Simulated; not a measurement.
# Nb4Ga: from a guess to a relaxed structure, part 2 of 3

Where does this trial cell of Nb4Ga go when cell and atoms are let free?

DFT PBE, scalar-relativistic, plane waves, PAW. Earlier steps stand in the parts before.

## (3) Coarse relaxation

input.yaml

```yaml
crystal:
  lattice:
    - [4.48645888, 0.0, 0.0]
    - [0.0, 4.48645888, 0.0]
    - [0.0, 0.0, 4.48645888]
  atoms:
    - { symbol: Nb, position: [0.5, 0.0, 0.0] }
    - { symbol: Nb, position: [0.0, 0.5, 0.0] }
    - { symbol: Nb, position: [0.0, 0.0, 0.5] }
    - { symbol: Nb, position: [0.5, 0.5, 0.5] }
    - { symbol: Ga, position: [0.0, 0.0, 0.0] }
basis:
  ecutwfc: 420
kpoints:
  mp_grid: { grid: [4, 4, 4] }
hamiltonian:
  xc: pbe
scf:
  occupations: { method: gaussian, width: 0.1 }
  lower_state_search: "off"
output:
  forces: true
  stress: true
  eigenvalues: true
relax:
  adjacent_minimum: "off"
  f_tol: 0.04
  max_steps: 70
  cell: { stress_tol: 0.4 }
```

Command:

```bash
$ dft run input.yaml --threads 1 --pin off --max-ram 2048MiB --backend cpu --events-out ev --progress --plain --runs-dir out
```

Output:

```text
Warning: RAYON_NUM_THREADS=1 ignored (pool sized by the plan → 1); use --threads N
Engine: dft, aarch64-unknown-linux-gnu
Pseudopotentials: kind: paw
Pseudopotential: Nb, paw, valence charge 13, recommended cutoff 420 eV (normal), Nb.paw
Pseudopotential: Ga, paw, valence charge 13, recommended cutoff 420 eV (normal), Ga.paw
Functional definition: PBE
  parameter kappa = 0.804
  parameter beta = 0.06672455060314922
  exchange = pbe_x(kappa = kappa, mu = beta*pi^2/3)
  correlation = pbe_c(beta = beta)
Crystal: 5 atoms, lattice volume = 90.305 Å³
Basis set: ecut = 420 eV, 1791 PW (Γ), exchange–correlation on 60×60×60 points (8 copies of the dense FFT grid, shifted against one another)
Bands: 39, of which v1, the nominal top of the filled ones, is band 33 counted from 1 (32 counted from 0)
Symmetry: 48 space group operations
Space group: Pm-3m (ITA 221), of the structure as read, at distance tolerance 4.5e-5 Å
k-points: 10 of 64
Non-local potential: Nb, projectors of the file, l = 0: 3, l = 1: 2, l = 2: 2, l = 3: 1
Non-local potential: Ga, projectors of the file, l = 0: 2, l = 1: 2, l = 2: 3, l = 3: 1
PAW form: soft (Blöchl's): semilocal exchange-correlation on the pseudo side does not see the compensation charge
PAW one-centre angular grid: Nb, 590 points (default); XC on 64 Gauss nodes
PAW one-centre angular grid: Ga, 590 points (default); XC on 64 Gauss nodes
Initial density: superposition of atomic densities (neutral atoms: chi_scale 0, normalization atom), corrected by the library's trained network
Initial wavefunctions: pseudopotential atomic-orbital guess
Functional: x = pbe(κ = 0.804, μ = 0.2195149727645171), c = pbe(β = 0.06672455060314922)
SCF iter   1: F=—  HF=-21985.412868 eV  |F-HF|=—  |Δ(HF+E_count)|=         —  Δρ=7.03e-3  dr2=2.55e-2  ethr=1.77e-3  ⟨swp⟩=4.9  Hψ=1490  notcnv=0
preconditioner: auto → Kerker (q_TF=auto, 2.583 Å⁻¹)  [metal: Δε(μ)=0.020 eV  Ē_g=7.572 eV  σ=0.100 eV  W_gap=0.11  n_scr=26 (ndim 8)  ℏωp=22.4 eV  f_vac=0.000  D(μ)=7.37/eV (n_scr^D=80)]
SCF iter   2: F=—  HF=-21985.409024 eV  |F-HF|=—  |Δ(HF+E_count)|=   3.84e-3  Δρ=3.62e-3  dr2=5.91e-3  ethr=3.93e-5  ⟨swp⟩=2.0  Hψ=565  notcnv=0  defer=1
SCF iter   3: F=—  HF=-21985.408666 eV  |F-HF|=—  |Δ(HF+E_count)|=   3.57e-4  Δρ=1.67e-3  dr2=1.69e-3  ethr=9.10e-6  ⟨swp⟩=2.0  Hψ=426  notcnv=0  defer=1
SCF iter   4: F=—  HF=-21985.408225 eV  |F-HF|=—  |Δ(HF+E_count)|=   4.41e-4  Δρ=3.86e-4  dr2=7.35e-5  ethr=2.60e-6  ⟨swp⟩=2.0  Hψ=532  notcnv=0  defer=1
SCF iter   5: F=—  HF=-21985.408471 eV  |F-HF|=—  |Δ(HF+E_count)|=   2.46e-4  Δρ=5.57e-5  dr2=2.26e-6  ethr=1.13e-7  ⟨swp⟩=2.0  Hψ=519  notcnv=0  defer=1
SCF iter   6: F=—  HF=-21985.408471 eV  |F-HF|=—  |Δ(HF+E_count)|=   9.67e-8  Δρ=1.26e-5  dr2=2.04e-7  ethr=3.48e-9  ⟨swp⟩=2.0  Hψ=536  notcnv=0  defer=1
SCF iter   7: F=-21985.408471 eV  HF=-21985.408471 eV  |F-HF|=8.20e-9  |Δ(HF+E_count)|=   5.38e-8  Δρ=3.53e-6  dr2=1.21e-8  ethr=1.54e-10  ⟨swp⟩=6.9  Hψ=1396  notcnv=0
SCF 1 converged in 7 iterations: F = -21985.408471 eV  dr2 = 1.21e-8
relax step   1: F+E_penalty+E_count = -21985.40847078 eV  Δ(F+E_penalty+E_count) = +0.000e0 eV  max|allowed force component| = 1.396e-29 eV/Å  Δτ_max = 0.0000 Å  P = +28.261 GPa  Ω = 90.305 Å³  (7 SCF iters, dr2 threshold 1.00e-7 eV, accepted)
Crystal: 5 atoms, lattice volume = 104.000 Å³
Basis set: ecut = 420 eV, 2007 PW (Γ), exchange–correlation on 60×60×60 points (8 copies of the dense FFT grid, shifted against one another)
Initial density: handed on by an earlier stage of this run
Initial wavefunctions: those handed on with the density
iter 1 solved again at ethr=1.41e-3 eV; its pass at ethr=3.10e-3 eV (dr2=9.15e-1 eV) is discarded
SCF iter   1: F=—  HF=-21986.662380 eV  |F-HF|=—  |Δ(HF+E_count)|=         —  Δρ=1.72e-2  dr2=9.15e-1  ethr=1.41e-3  ⟨swp⟩=1.0  Hψ=2122  notcnv=0
preconditioner: auto → Kerker (q_TF=auto, 2.523 Å⁻¹)  [metal: Δε(μ)=0.060 eV  Ē_g=6.985 eV  σ=0.100 eV  W_gap=0.32  n_scr=26 (ndim 8)  ℏωp=20.9 eV  f_vac=0.000  D(μ)=5.74/eV (n_scr^D=56)]
SCF iter   2: F=—  HF=-21986.597334 eV  |F-HF|=—  |Δ(HF+E_count)|=   6.50e-2  Δρ=8.08e-3  dr2=1.90e-1  ethr=1.41e-3  ⟨swp⟩=1.5  Hψ=395  notcnv=0
SCF iter   3: F=—  HF=-21986.580198 eV  |F-HF|=—  |Δ(HF+E_count)|=   1.71e-2  Δρ=1.47e-3  dr2=2.82e-3  ethr=2.93e-4  ⟨swp⟩=2.0  Hψ=444  notcnv=0
SCF iter   4: F=—  HF=-21986.580722 eV  |F-HF|=—  |Δ(HF+E_count)|=   5.24e-4  Δρ=6.04e-4  dr2=2.12e-4  ethr=4.35e-6  ⟨swp⟩=2.0  Hψ=617  notcnv=0
SCF iter   5: F=—  HF=-21986.580249 eV  |F-HF|=—  |Δ(HF+E_count)|=   4.73e-4  Δρ=2.92e-4  dr2=5.57e-5  ethr=3.26e-7  ⟨swp⟩=3.0  Hψ=640  notcnv=0
SCF iter   6: F=—  HF=-21986.580294 eV  |F-HF|=—  |Δ(HF+E_count)|=   4.50e-5  Δρ=4.36e-5  dr2=2.53e-6  ethr=8.57e-8  ⟨swp⟩=2.1  Hψ=485  notcnv=0
SCF iter   7: F=-21986.580295 eV  HF=-21986.580295 eV  |F-HF|=3.12e-8  |Δ(HF+E_count)|=   5.64e-7  Δρ=2.26e-5  dr2=4.26e-7  ethr=7.69e-10  ⟨swp⟩=8.0  Hψ=1899  notcnv=0
SCF 2 converged in 7 iterations: F = -21986.580295 eV  dr2 = 4.26e-7
relax step   2: F+E_penalty+E_count = -21986.58029466 eV  Δ(F+E_penalty+E_count) = -1.172e0 eV  max|allowed force component| = 7.520e-30 eV/Å  Δτ_max = 0.0000 Å  P = +1.987 GPa  Ω = 104.000 Å³  energy of the carried Pulay correction = -3.596e-3 eV  (7 SCF iters, dr2 threshold 5.00e-7 eV, accepted)
Crystal: 5 atoms, lattice volume = 105.205 Å³
Basis set: ecut = 420 eV, 2103 PW (Γ), exchange–correlation on 60×60×60 points (8 copies of the dense FFT grid, shifted against one another)
iter 1 solved again at ethr=7.19e-6 eV; its pass at ethr=3.10e-3 eV (dr2=4.67e-3 eV) is discarded
SCF iter   1: F=—  HF=-21986.589324 eV  |F-HF|=—  |Δ(HF+E_count)|=         —  Δρ=1.24e-3  dr2=4.59e-3  ethr=7.19e-6  ⟨swp⟩=2.4  Hψ=1959  notcnv=0
preconditioner: auto → Kerker (q_TF=auto, 2.518 Å⁻¹)  [metal: Δε(μ)=0.044 eV  Ē_g=6.932 eV  σ=0.100 eV  W_gap=0.24  n_scr=26 (ndim 8)  ℏωp=20.8 eV  f_vac=0.000  D(μ)=5.54/eV (n_scr^D=56)]
SCF iter   2: F=—  HF=-21986.588954 eV  |F-HF|=—  |Δ(HF+E_count)|=   3.70e-4  Δρ=6.05e-4  dr2=8.91e-4  ethr=7.06e-6  ⟨swp⟩=1.7  Hψ=404  notcnv=0
SCF iter   3: F=—  HF=-21986.588864 eV  |F-HF|=—  |Δ(HF+E_count)|=   8.97e-5  Δρ=1.39e-4  dr2=2.00e-5  ethr=1.37e-6  ⟨swp⟩=1.9  Hψ=428  notcnv=0
SCF iter   4: F=—  HF=-21986.588885 eV  |F-HF|=—  |Δ(HF+E_count)|=   2.13e-5  Δρ=9.27e-5  dr2=5.27e-6  ethr=3.07e-8  ⟨swp⟩=2.8  Hψ=695  notcnv=0
iter 5 did not close the SCF: its close was put off for the readings that it lacked (scf_convergence_deferred on its scf_iter line)
SCF iter   5: F=-21986.588876 eV  HF=-21986.588876 eV  |F-HF|=3.15e-7  |Δ(HF+E_count)|=   8.98e-6  Δρ=1.83e-5  dr2=4.57e-7  ethr=8.11e-9  ⟨swp⟩=3.0  Hψ=584  notcnv=0
SCF iter   6: F=-21986.588876 eV  HF=-21986.588876 eV  |F-HF|=8.19e-8  |Δ(HF+E_count)|=   5.59e-8  Δρ=5.88e-6  dr2=8.38e-8  ethr=7.03e-10  ⟨swp⟩=4.0  Hψ=1778  notcnv=0
SCF 3 converged in 6 iterations: F = -21986.588876 eV  dr2 = 8.38e-8
relax step   3: F+E_penalty+E_count = -21986.58887622 eV  Δ(F+E_penalty+E_count) = -8.582e-3 eV  max|allowed force component| = 1.225e-29 eV/Å  Δτ_max = 0.0000 Å  P = +0.387 GPa  Ω = 105.205 Å³  energy of the carried Pulay correction = -3.889e-3 eV  (6 SCF iters, dr2 threshold 5.00e-7 eV, accepted)
Basis set: ecut = 420 eV, 2103 PW (Γ), exchange–correlation on 64×64×64 points (8 copies of the dense FFT grid, shifted against one another)
Initial wavefunctions: pseudopotential atomic-orbital guess (no wavefunctions were taken with the density)
iter 1 solved again at ethr=6.91e-8 eV; its pass at ethr=3.10e-3 eV (dr2=4.49e-5 eV) is discarded
SCF iter   1: F=—  HF=-21986.591585 eV  |F-HF|=—  |Δ(HF+E_count)|=         —  Δρ=8.51e-4  dr2=2.15e-5  ethr=6.91e-8  ⟨swp⟩=2.9  Hψ=2357  notcnv=0
preconditioner: auto → Kerker (q_TF=auto, 2.518 Å⁻¹)  [metal: Δε(μ)=0.041 eV  Ē_g=6.935 eV  σ=0.100 eV  W_gap=0.23  n_scr=26 (ndim 8)  ℏωp=20.8 eV  f_vac=0.000  D(μ)=5.60/eV (n_scr^D=56)]
SCF iter   2: F=—  HF=-21986.593081 eV  |F-HF|=—  |Δ(HF+E_count)|=   1.50e-3  Δρ=4.33e-4  dr2=5.72e-6  ethr=3.31e-8  ⟨swp⟩=2.0  Hψ=410  notcnv=0
SCF iter   3: F=—  HF=-21986.593527 eV  |F-HF|=—  |Δ(HF+E_count)|=   4.47e-4  Δρ=6.89e-6  dr2=2.62e-8  ethr=8.80e-9  ⟨swp⟩=2.7  Hψ=645  notcnv=0
SCF iter   4: F=—  HF=-21986.593527 eV  |F-HF|=—  |Δ(HF+E_count)|=   3.60e-9  Δρ=2.55e-6  dr2=2.14e-9  ethr=4.03e-11  ⟨swp⟩=2.0  Hψ=575  notcnv=0
iter 5 did not close the SCF: its close was put off for the readings that it lacked (scf_convergence_deferred on its scf_iter line)
SCF iter   5: F=-21986.593527 eV  HF=-21986.593527 eV  |F-HF|=4.66e-10  |Δ(HF+E_count)|=   1.59e-9  Δρ=7.10e-7  dr2=4.93e-10  ethr=3.29e-12  ⟨swp⟩=2.0  Hψ=546  notcnv=0
SCF iter   6: F=-21986.593527 eV  HF=-21986.593527 eV  |F-HF|=1.82e-11  |Δ(HF+E_count)|=  1.02e-10  Δρ=3.23e-7  dr2=6.90e-11  ethr=1.00e-12  ⟨swp⟩=2.1  Hψ=1232  notcnv=0
SCF 4 converged in 6 iterations: F = -21986.593527 eV  dr2 = 6.90e-11
relax step   4: F+E_penalty+E_count = -21986.59352721 eV  Δ(F+E_penalty+E_count) = -4.651e-3 eV  max|allowed force component| = 8.980e-30 eV/Å  Δτ_max = 0.0000 Å  P = +0.418 GPa  Ω = 105.205 Å³  stress off target by 4.18e-1 GPa  SCF on the basis re-selected at this cell (its energy is not comparable with the rows above)  (6 SCF iters)
basis re-selected at this cell: Δ(F+E_penalty+E_count) = -4.651e-3 eV, ΔP = +0.031 GPa vs the last step (what re-selecting the basis moved, of the pressure what is left beyond the Pulay correction that the steps carried, after the strain that the cell walked since its last selection, with what the two solves' SCF thresholds leave and, on support functions, any second-order correction that the steps lacked; it is no measure of the basis error at this ecutwfc). The dense FFT grid was sized anew with the basis: this SCF ran on 32×32×32 points, the steps before it on 30×30×30, so part of this shift can come from that change (see relax.cell in the input reference). This SCF's stress stands 4.18e-1 GPa from its target on what of the cell is left free (relax.cell.stress_tol is 4.00e-1 GPa) and its largest allowed force component is 8.98e-30 eV/Å (relax.f_tol is 4.00e-2 eV/Å): not within both, so this SCF does not close the relaxation
Crystal: 5 atoms, lattice volume = 105.535 Å³
iter 1 solved again at ethr=5.05e-7 eV; its pass at ethr=3.10e-3 eV (dr2=3.28e-4 eV) is discarded
SCF iter   1: F=—  HF=-21986.593770 eV  |F-HF|=—  |Δ(HF+E_count)|=         —  Δρ=3.35e-4  dr2=3.35e-4  ethr=5.05e-7  ⟨swp⟩=2.8  Hψ=1858  notcnv=0
preconditioner: auto → Kerker (q_TF=auto, 2.517 Å⁻¹)  [metal: Δε(μ)=0.042 eV  Ē_g=6.924 eV  σ=0.100 eV  W_gap=0.23  n_scr=26 (ndim 8)  ℏωp=20.8 eV  f_vac=0.000  D(μ)=5.58/eV (n_scr^D=56)]
SCF iter   2: F=—  HF=-21986.593894 eV  |F-HF|=—  |Δ(HF+E_count)|=   1.23e-4  Δρ=1.60e-4  dr2=6.29e-5  ethr=5.05e-7  ⟨swp⟩=1.6  Hψ=405  notcnv=0
SCF iter   3: F=—  HF=-21986.593887 eV  |F-HF|=—  |Δ(HF+E_count)|=   6.47e-6  Δρ=3.61e-5  dr2=1.37e-6  ethr=9.67e-8  ⟨swp⟩=1.9  Hψ=423  notcnv=0
SCF iter   4: F=—  HF=-21986.593887 eV  |F-HF|=—  |Δ(HF+E_count)|=   1.77e-7  Δρ=1.35e-5  dr2=1.16e-7  ethr=2.11e-9  ⟨swp⟩=2.0  Hψ=552  notcnv=0
iter 5 did not close the SCF: its close was put off for the readings that it lacked (scf_convergence_deferred on its scf_iter line)
SCF iter   5: F=-21986.593887 eV  HF=-21986.593887 eV  |F-HF|=2.08e-8  |Δ(HF+E_count)|=   1.91e-7  Δρ=6.24e-6  dr2=2.94e-8  ethr=1.78e-10  ⟨swp⟩=2.0  Hψ=543  notcnv=0
SCF iter   6: F=-21986.593887 eV  HF=-21986.593887 eV  |F-HF|=1.07e-9  |Δ(HF+E_count)|=   4.14e-9  Δρ=1.19e-6  dr2=2.08e-9  ethr=4.52e-11  ⟨swp⟩=1.3  Hψ=976  notcnv=0
SCF 5 converged in 6 iterations: F = -21986.593887 eV  dr2 = 2.08e-9
relax step   5: F+E_penalty+E_count = -21986.59388704 eV  Δ(F+E_penalty+E_count) = -3.598e-4 eV  max|allowed force component| = 8.112e-30 eV/Å  Δτ_max = 0.0000 Å  P = -0.001 GPa  Ω = 105.535 Å³  energy of the carried Pulay correction = -6.746e-5 eV  (6 SCF iters, dr2 threshold 4.36e-7 eV, accepted)
iter 1 solved again at ethr=4.98e-8 eV; its pass at ethr=3.10e-3 eV (dr2=3.24e-5 eV) is discarded
SCF iter   1: F=—  HF=-21986.593723 eV  |F-HF|=—  |Δ(HF+E_count)|=         —  Δρ=1.33e-4  dr2=3.85e-7  ethr=4.98e-8  ⟨swp⟩=3.0  Hψ=2372  notcnv=0
preconditioner: auto → Kerker (q_TF=auto, 2.517 Å⁻¹)  [metal: Δε(μ)=0.041 eV  Ē_g=6.925 eV  σ=0.100 eV  W_gap=0.23  n_scr=26 (ndim 8)  ℏωp=20.8 eV  f_vac=0.000  D(μ)=5.60/eV (n_scr^D=56)]
SCF iter   2: F=—  HF=-21986.593920 eV  |F-HF|=—  |Δ(HF+E_count)|=   1.97e-4  Δρ=6.73e-5  dr2=1.00e-7  ethr=5.92e-10  ⟨swp⟩=2.1  Hψ=530  notcnv=0
SCF iter   3: F=—  HF=-21986.593936 eV  |F-HF|=—  |Δ(HF+E_count)|=   1.63e-5  Δρ=1.98e-6  dr2=1.91e-9  ethr=1.55e-10  ⟨swp⟩=2.0  Hψ=440  notcnv=0
iter 4 did not close the SCF: its close was put off for the readings that it lacked (scf_convergence_deferred on its scf_iter line)
SCF iter   4: F=-21986.593936 eV  HF=-21986.593936 eV  |F-HF|=3.64e-11  |Δ(HF+E_count)|=   1.57e-9  Δρ=3.06e-7  dr2=9.48e-11  ethr=2.94e-12  ⟨swp⟩=2.0  Hψ=544  notcnv=0
iter 5 did not close the SCF: its close was put off for the readings that it lacked (scf_convergence_deferred on its scf_iter line)
SCF iter   5: F=-21986.593936 eV  HF=-21986.593936 eV  |F-HF|=0.00e0  |Δ(HF+E_count)|=    0.00e0  Δρ=1.38e-7  dr2=2.13e-11  ethr=1.00e-12  ⟨swp⟩=1.0  Hψ=390  notcnv=0
iter 6 did not close the SCF: its close was put off for the readings that it lacked (scf_convergence_deferred on its scf_iter line)
SCF iter   6: F=-21986.593936 eV  HF=-21986.593936 eV  |F-HF|=1.09e-11  |Δ(HF+E_count)|=  3.64e-12  Δρ=4.09e-8  dr2=2.25e-12  ethr=1.00e-12  ⟨swp⟩=1.0  Hψ=390  notcnv=0
iter 7 did not close the SCF: its close was put off for the readings that it lacked (scf_convergence_deferred on its scf_iter line)
SCF iter   7: F=-21986.593936 eV  HF=-21986.593936 eV  |F-HF|=3.64e-12  |Δ(HF+E_count)|=  3.64e-12  Δρ=9.52e-9  dr2=1.11e-13  ethr=1.00e-12  ⟨swp⟩=1.0  Hψ=390  notcnv=0
SCF iter   8: F=-21986.593936 eV  HF=-21986.593936 eV  |F-HF|=7.28e-12  |Δ(HF+E_count)|=    0.00e0  Δρ=4.28e-9  dr2=1.45e-14  ethr=1.00e-12  ⟨swp⟩=1.0  Hψ=820  notcnv=0
SCF 6 converged in 8 iterations: F = -21986.593936 eV  dr2 = 1.45e-14
relax step   6: F+E_penalty+E_count = -21986.59393620 eV  Δ(F+E_penalty+E_count) = -4.916e-5 eV  max|allowed force component| = 7.626e-30 eV/Å  Δτ_max = 0.0000 Å  P = -0.001 GPa  Ω = 105.535 Å³  stress off target by 6.56e-4 GPa  SCF on the basis re-selected at this cell (its energy is not comparable with the rows above)  (8 SCF iters)
basis re-selected at this cell: Δ(F+E_penalty+E_count) = -4.916e-5 eV, ΔP = -0.000 GPa vs the last step (what re-selecting the basis moved, of the pressure what is left beyond the Pulay correction that the steps carried, after the strain that the cell walked since its last selection, with what the two solves' SCF thresholds leave and, on support functions, any second-order correction that the steps lacked; it is no measure of the basis error at this ecutwfc). This SCF's stress stands 6.56e-4 GPa from its target on what of the cell is left free (relax.cell.stress_tol is 4.00e-1 GPa) and its largest allowed force component is 7.63e-30 eV/Å (relax.f_tol is 4.00e-2 eV/Å): within both
SCF converged after 8 iterations
Free energy (F): -21986.593936 eV
Harris-Foulkes:  -21986.593936 eV  (|F-HF|=7.28e-12)
Internal energy: -21986.565955 eV  (E = F + TS)
E sigma→0 (E₀):  -21986.579946 eV
Entropy (-TS):   -0.027981 eV (-5.596 meV/atom)
Fermi energy:    13.340122 eV
--- Per-component energies (eV) ---
  E_band       = -508.549947
  E_kinetic    = 1678.123050
  E_local      = -5660.622430  (includes V_loc(G=0)·N_el)
  E_nonlocal   = 896.845655
  E_hartree    = 2151.683579
  E_xc         = -767.012286
  E_vxc        = -903.584966  (∫ρ·V_xc dr)
  E_paw        = -14271.824359  (= ΣΔE_a)
  E_vpaw       = -822.678348  (= ΣTr[D̂ρ^β])
  E_aug_tail   = -0.000069  (compensation charges beyond the density's cutoff)
  E_ewald      = -6013.759096
  E_smearing   = -0.027981  (= −TS)
  E_closure    = -0.000000  (closes the sum)
  Σ components = -21986.593936   (vs F -21986.593936, Δ=0.00e0)
--- Forces (eV/Å), atoms counted from 1 ---
  atom   1  Nb    -0.00000000    -0.00000000     0.00000000
  atom   2  Nb     0.00000000     0.00000000    -0.00000000
  atom   3  Nb     0.00000000    -0.00000000     0.00000000
  atom   4  Nb    -0.00000000     0.00000000     0.00000000
  atom   5  Ga     0.00000000    -0.00000000     0.00000000
  max |Σ_I F_I| component: 1.45e-29 eV/Å
--- Stress (GPa, compression-positive) ---
       -0.000656       0.000000      -0.000000
        0.000000      -0.000656       0.000000
       -0.000000       0.000000      -0.000656
  P = ⅓ Tr σ = -0.0007 GPa (-0.007 kbar)
--- Band table (eV; the first three rows and the last of 10) ---
  k-point 0: bands = ["-41.9241", "-41.5894", "-41.5424", "-41.5424", "-17.9510", "-17.9510", "-17.9510", "-17.7689", "-17.7689", "-17.7689", "-17.5538", "-17.5538", "-17.5538", "-17.4808", "-17.4808", "-17.4808", "-1.2286", "-1.2286", "-1.0431", "-1.0431", "-1.0431", "4.7588", "9.2291", "10.9025", "10.9025", "11.2371", "11.2371", "11.2371", "13.4836", "13.4836", "13.4836", "13.8658", "13.8658", "13.8658", "14.9819", "14.9819", "16.1132", "16.1132", "16.4905"]
  k-point 1: bands = ["-41.9234", "-41.5838", "-41.5482", "-41.5424", "-17.9295", "-17.9295", "-17.9205", "-17.7716", "-17.7704", "-17.7704", "-17.5579", "-17.5579", "-17.5555", "-17.5336", "-17.4988", "-17.4988", "-1.2284", "-1.1521", "-1.0427", "-1.0272", "-1.0272", "5.2014", "9.5805", "10.9791", "11.2924", "11.4020", "11.4020", "11.4845", "12.3272", "13.0579", "13.1318", "13.1318", "13.7752", "13.7752", "14.5838", "15.1144", "15.2418", "15.6621", "15.7433"]
  k-point 2: bands = ["-41.9227", "-41.5751", "-41.5571", "-41.5423", "-17.9029", "-17.9029", "-17.8862", "-17.7777", "-17.7777", "-17.7622", "-17.6023", "-17.5573", "-17.5532", "-17.5532", "-17.5248", "-17.5248", "-1.2281", "-1.0776", "-1.0422", "-1.0113", "-1.0113", "5.8288", "9.5784", "11.1103", "11.5442", "11.6901", "11.6901", "11.8367", "12.0315", "12.3458", "12.5084", "12.5084", "13.9175", "14.3276", "14.3276", "14.3507", "14.6771", "14.6771", "14.8100"]
  k-point 9: bands = ["-41.9220", "-41.5575", "-41.5575", "-41.5575", "-18.0326", "-17.9648", "-17.9648", "-17.9648", "-17.6273", "-17.6273", "-17.6095", "-17.6095", "-17.6095", "-17.4639", "-17.4639", "-17.4639", "-0.9814", "-0.9814", "-0.9814", "-0.9770", "-0.9770", "8.5150", "9.1171", "9.1171", "9.1171", "10.6943", "12.3532", "12.3532", "12.3532", "13.3979", "13.3979", "13.3979", "13.5385", "13.5385", "13.9909", "13.9909", "13.9909", "15.9366", "15.9366"]
--- Relaxed structure (4 steps of the walk, 4 accepted, 2 SCFs on fresh bases) ---
  F+E_penalty+E_count = -21986.59393620 eV   max|allowed force component| = 7.626e-30 eV/Å   (the final SCF, on the basis selected at the relaxed cell)
  cell:  # Å, volume = 105.5345 Å³
    - [4.72568622595672, 1.4765462906968807e-33, -2.0543252740130515e-33]
    - [1.4765462906968807e-33, 4.72568622595672, 0.0]
    - [-2.0543252740130515e-33, 0.0, 4.72568622595672]
  atoms:
    - { symbol: Nb, position: [0.5, -2.2358134545086642e-36, 5.813114981730036e-37] }
    - { symbol: Nb, position: [2.1016646472397113e-36, 0.5, -3.1301388363161805e-37] }
    - { symbol: Nb, position: [-7.288751861716102e-36, 4.471626909040622e-37, 0.5] }
    - { symbol: Nb, position: [0.5, 0.5, 0.5] }
    - { symbol: Ga, position: [1.4309206108866546e-36, 8.943253818112032e-37, 3.5773015272184913e-37] }
```

Wall time 14 s (1 thread of Arm Neoverse V1, shared host); peak memory 0.37 GiB.

The steps of the relaxation:

| step | energy from step 1 (eV/cell) | largest force component (eV/Å) | pressure (GPa) | volume (Å³) |
| --- | --- | --- | --- | --- |
| 1 | 0.0000 | 0.0000 | 28.26 | 90.30 |
| 2 | -1.1718 | 0.0000 | 1.99 | 104.00 |
| 3 | -1.1804 | 0.0000 | 0.39 | 105.21 |
| 4 | -1.1851 | 0.0000 | 0.42 | 105.21 |
| 5 | -1.1854 | 0.0000 | 0.00 | 105.53 |
| 6 | -1.1855 | 0.0000 | 0.00 | 105.53 |

Step 1 is the start. Steps 4, 6 each repeat the geometry before them on a plane-wave basis chosen anew, so the energy can jump there without any move.

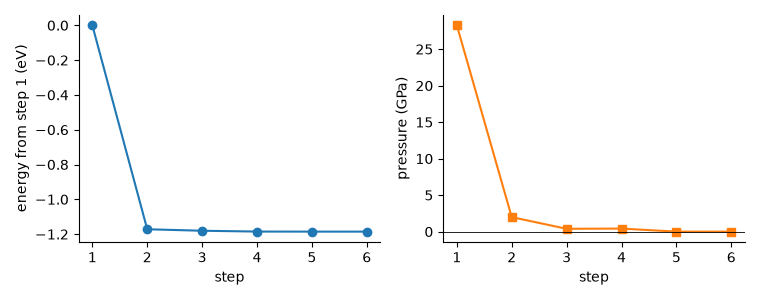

Energy and pressure along the relaxation.

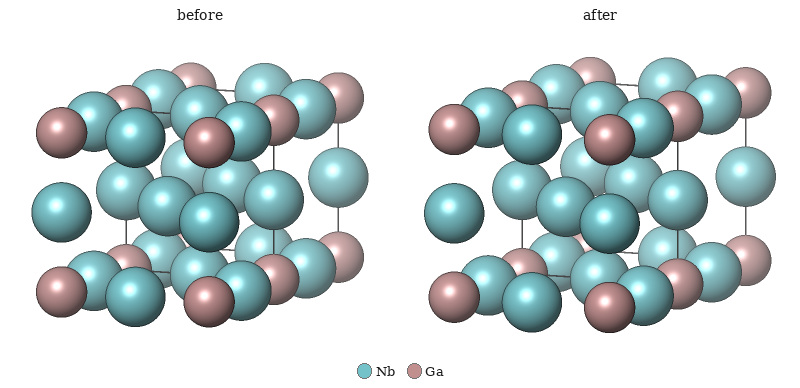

The structure before (left) and after (right) the relaxation, drawn at the same scale.

|  | before | after | change |
| --- | --- | --- | --- |
| a (Å) | 4.486 | 4.726 | +5.3 % |
| b (Å) | 4.486 | 4.726 | +5.3 % |
| c (Å) | 4.486 | 4.726 | +5.3 % |
| volume (Å³/atom) | 18.06 | 21.11 | +16.9 % |
| shortest distance (Å) | 2.243 | 2.363 | +5.3 % |
| space group (0.01 Å) | Pm-3m | Pm-3m | same |

Forces and stress were held to the start's 48 operations: a distortion of lower symmetry was not tested.

(Part 2 of 3 ends here.)
